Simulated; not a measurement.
# CHFGeNO radical: an energy map over angle C2–N3–Ge4 and dihedral C2–N3–Ge4–F5, part 2 of 2

How does the energy of CHFGeNO, SMILES O=C=[N][GeH][F], spin multiplicity 2 change over two coordinates at once? A grid of runs gives the map.

UHF/def2-SVP. The steps go on from the part before.

## (6) Point (153.0°, −12°)

input.yaml

```yaml
crystal:
  periodic: [false, false, false]
  atoms:
    - { symbol: O, position_ang: [0.19187, -1.538659, -2.337943] }
    - { symbol: C, position_ang: [-0.005568, -0.900498, -1.407698] }
    - { symbol: "N", position_ang: [-0.237818, -0.253659, -0.443265] }
    - { symbol: Ge, position_ang: [0.095417, 1.09995, 0.705396] }
    - { symbol: F, position_ang: [1.670758, 1.668913, 0.297997] }
    - { symbol: H, position_ang: [0.163853, 0.539799, 2.130469] }
magnetization:
  spin_polarized: true
  initial_magnetization: 1
basis:
  gaussian: { orbitals: def2-SVP }
hamiltonian:
  xc: hf
output:
  forces: true
```

Launch:

```console
dft run input.yaml --threads 1 --pin off --max-ram 2560MiB --backend cpu --events-out ev --progress --plain --runs-dir out
```

The log of the run:

```text
Warning: RAYON_NUM_THREADS=1 ignored (pool sized by the plan → 1); use --threads N
Engine: dft, aarch64-unknown-linux-gnu
Functional definition: HF
  exchange = exact_x
  correlation = 0
910 factors; integrals over basis functions are off by at most 1.4e-3 eV
mean field evaluation 1: about -63728.8251 eV, gradient 3.0e1 eV
mean field evaluation 2: about -63728.8897 eV, gradient 3.0e1 eV
mean field evaluation 4: about -63732.5308 eV, gradient 2.6e0 eV
mean field evaluation 8: about -63732.6096 eV, gradient 1.9e-1 eV
mean field -63732.61058031 eV, -2342.1302393115 hartree, gradient 7.8e-5 eV, S^2 0.755437; 0 other end points of the search recorded, 0 dependent functions left out
the calculation of the forces begins
reference -63732.61058031 eV, -2342.1302393115 hartree; 32, 31 occupied and 61, 62 virtual orbitals, 910 factors
Total energy: -63732.61058031 eV, -2342.1302393115 hartree
Atom 0 at     0.191870    -1.538659    -2.337943 Å, force    -0.060707     0.011227     0.116924 eV/Å
Atom 1 at    -0.005568    -0.900498    -1.407698 Å, force     0.095703    -0.169094    -0.452477 eV/Å
Atom 2 at    -0.237818    -0.253659    -0.443265 Å, force    -0.007688     0.068133     0.241629 eV/Å
Atom 3 at     0.095417     1.099950     0.705396 Å, force    -0.068641     0.067785     0.095737 eV/Å
Atom 4 at     1.670758     1.668913     0.297997 Å, force     0.056365     0.015046    -0.019482 eV/Å
Atom 5 at     0.163853     0.539799     2.130469 Å, force    -0.015032     0.006902     0.017669 eV/Å
Dipole moment:    -0.393690     0.230000     0.467693 e Å
```

It took 2.4 s on 1 thread of Arm Neoverse V2, shared host; peak memory 0.21 GiB.

Energy on the map's scale: 17 meV.

## (7) The map

225 points were computed. Energies in meV, from the relaxed molecule at the same level:

```
dihedral C2–N3–Ge4–F5 (°) ↓, angle C2–N3–Ge4 (°) →  127.0  130.7  134.4  138.1  141.9  145.6  149.3  153.0  156.7  160.4  164.1  167.9  171.6  175.3  179.0
                                               156    198    161    131    106     86     70     57     46     38     32     27     23     20     18     16
                                               132    207    171    142    117     97     80     67     55     46     39     33     27     23     19     16
                                               108    214    179    150    125    104     87     73     61     51     43     36     30     24     20     16
                                                84    216    181    151    126    105     88     74     62     52     43     36     30     24     20     16
                                                60    207    171    142    118     97     81     67     56     47     39     33     27     22     18     15
                                                36    185    150    122     99     80     66     54     44     37     31     26     22     19     16     14
                                                12    158    125     98     77     60     47     37     30     25     21     18     16     15     14     14
                                               −12    139    105     79     59     43     31     23     17     13     11     10     10     10     12     13
                                               −36    133     99     72     51     34     23     14      9      6      4      4      5      7     10     13
                                               −60    139    103     74     52     34     21     12      6      2      1      1      3      5      9     13
                                               −84    149    112     82     58     39     25     14      7      3      1      1      2      5      9     13
                                              −108    160    122     91     66     46     31     20     12      7      4      3      4      6     10     14
                                              −132    171    133    101     76     55     39     27     18     13      9      7      8      9     11     14
                                              −156    180    142    111     85     64     48     36     27     20     16     13     12     12     13     15
                                              −180    189    151    120     95     74     58     46     36     29     24     20     18     16     16     16
```

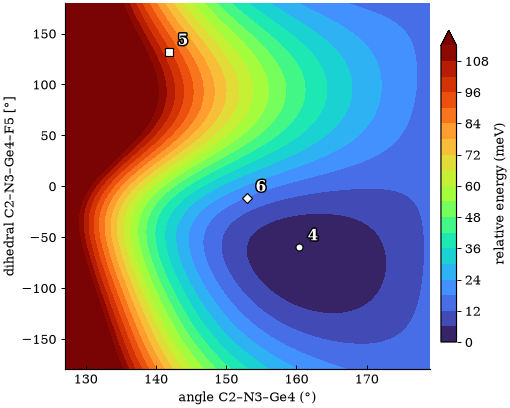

The map; numbers mark the steps of this session that print a point's run. The picture shows filled contours, one colour for all values above the top of the scale.

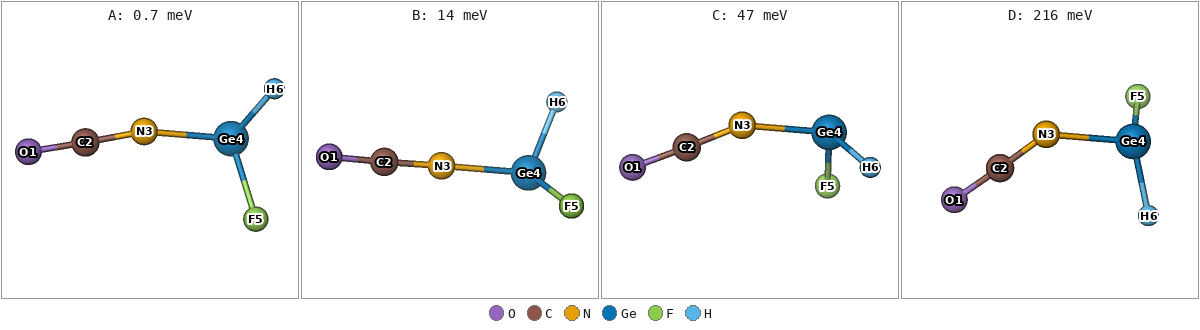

Structures on the grid, at one scale: A at (160.4°, −60°); B at (179.0°, −108°); C at (145.6°, 12°); D at (127.0°, 84°).

On the same grid, largest force on an atom (eV/Å):

```csv
"dihedral C2–N3–Ge4–F5 (°) ↓, angle C2–N3–Ge4 (°) →",127.0,130.7,134.4,138.1,141.9,145.6,149.3,153.0,156.7,160.4,164.1,167.9,171.6,175.3,179.0
156,1.81,1.56,1.32,1.09,0.85,0.64,0.44,0.26,0.13,0.15,0.25,0.36,0.44,0.49,0.53
132,1.85,1.61,1.36,1.13,0.89,0.68,0.47,0.29,0.16,0.15,0.25,0.35,0.43,0.50,0.53
108,1.91,1.66,1.42,1.18,0.94,0.72,0.52,0.33,0.19,0.16,0.24,0.34,0.42,0.49,0.53
84,1.96,1.71,1.47,1.23,1.00,0.77,0.57,0.38,0.22,0.16,0.22,0.32,0.41,0.47,0.52
60,2.02,1.77,1.53,1.29,1.05,0.82,0.61,0.42,0.25,0.16,0.20,0.29,0.38,0.45,0.50
36,2.11,1.85,1.60,1.35,1.11,0.88,0.66,0.46,0.28,0.16,0.17,0.26,0.36,0.43,0.48
12,2.20,1.93,1.66,1.41,1.15,0.92,0.69,0.48,0.30,0.15,0.14,0.24,0.33,0.41,0.46
−12,2.23,1.96,1.69,1.43,1.17,0.93,0.70,0.49,0.30,0.14,0.11,0.21,0.31,0.39,0.45
−36,2.22,1.95,1.68,1.42,1.17,0.93,0.70,0.48,0.29,0.12,0.08,0.20,0.30,0.39,0.44
−60,2.18,1.91,1.65,1.39,1.14,0.90,0.67,0.46,0.26,0.09,0.07,0.20,0.31,0.39,0.44
−84,2.13,1.86,1.60,1.35,1.09,0.85,0.63,0.42,0.23,0.06,0.10,0.23,0.33,0.40,0.45
−108,2.05,1.79,1.53,1.28,1.03,0.79,0.57,0.37,0.18,0.05,0.14,0.26,0.35,0.42,0.47
−132,1.95,1.70,1.44,1.20,0.95,0.72,0.51,0.32,0.15,0.08,0.18,0.30,0.38,0.45,0.49
−156,1.86,1.61,1.36,1.12,0.88,0.67,0.46,0.27,0.13,0.11,0.22,0.33,0.41,0.47,0.51
−180,1.81,1.56,1.32,1.08,0.85,0.63,0.43,0.25,0.13,0.14,0.24,0.35,0.43,0.49,0.52
```

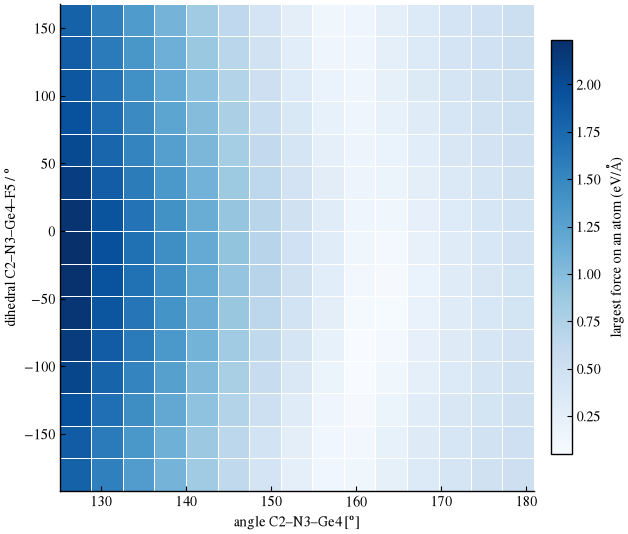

The largest force on an atom over the grid. In the figure: one coloured cell a grid point.

## (8) What came out

This closing draws on all 2 parts.

| quantity | value |
| --- | --- |
| lowest point | (160.4°, −60°), 0.7 meV |
| highest computed point | (127.0°, 84°), 216 meV above the lowest |
| largest force on an atom (eV/Å) | 0.05 at (160.4°, −108°) to 2.23 at (127.0°, −12°); 0.09 at the lowest point |
| time for the whole task | 12 min on 1 thread, shared host |

What this shows: The lowest computed point is at (160.4°, −60°), 0.7 meV from the relaxed molecule at the same level. The grid shows no well of another kind. The highest computed point, (127.0°, 84°), lies 216 meV above the lowest. Round the minimum the valley is somewhat tilted: raising angle C2–N3–Ge4 shifts the best value of dihedral C2–N3–Ge4–F5 downwards (coupling k₁₂/√(k₁₁k₂₂) about 0.2).
